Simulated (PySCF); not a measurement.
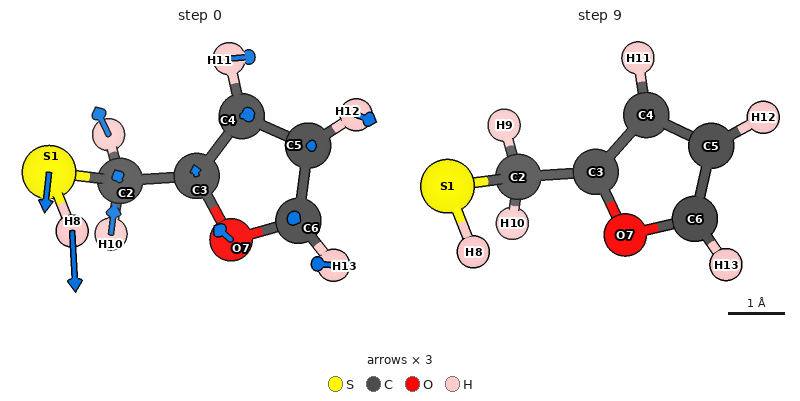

The structure of C$_{5}$H$_{6}$OS before (left) and after (right) a relaxation, at one scale. The blue arrows give the displacements, 3 times their true length.

The picture is a ball-and-stick view, seen at a tilt.

The start comes from GFN2-xTB.

Level of theory: PBE0-D3(BJ)/def2-SVP geometry optimisation, gas phase (PySCF). 

What changed between the two?

Over 9 geometry steps the energy falls by 0.068 eV. Largest force component: 0.93 eV/Å at the start, 0.0092 eV/Å at the end. The atom that moves furthest after the best rigid fit is H8 (0.41 Å). Largest moves by element: H 0.41 Å, S 0.26 Å, O 0.23 Å, C 0.16 Å. Near-neighbour distances that change, for instance: S1–H8 1.331 → 1.350 Å, C4–H11 1.071 → 1.088 Å, S1–C2 1.848 → 1.833 Å, C4–C5 1.416 → 1.430 Å. Among the angles between lasting bonds that change: H9–C2–H10 110.5° → 107.6°, S1–C2–C3 111.6° → 114.2°. Among other motions, torsion angles change about C2–C3 by about 20°. The run took roughly 60 core-seconds on a shared host.
